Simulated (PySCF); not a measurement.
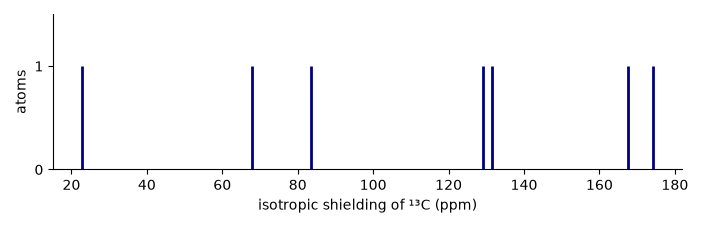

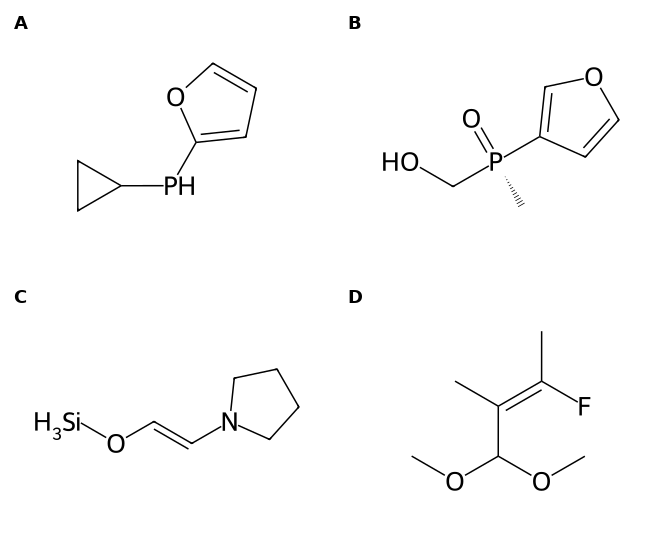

The sticks are computed shieldings of one of the molecules, for one fixed geometry (PBE0-D3(BJ)/def2-SVP) with near-equal lines merged to their mean. Low shielding means a high chemical shift. Method: GIAO PBE0/pcSseg-1 NMR shielding, non-relativistic, IEF-PCM cyclohexane (PySCF 2.14.0).

Match the spectrum to a structure.

Answer. D, `COC(OC)/C(C)=C(/C)F`. Its 7 C atoms give lines at 22.7, 67.9, 83.6, 129.1, 131.6, 167.5, 174.2 ppm.

Timing: 4 timed runs behind this (PBE0/pcSseg-1 NMR shielding; inputs of 18 to 23 atoms) needed 34 to 68 s of wall time each, on one thread of Arm Neoverse V1 or Arm Neoverse V2. The hosts were shared, so the times are rough.
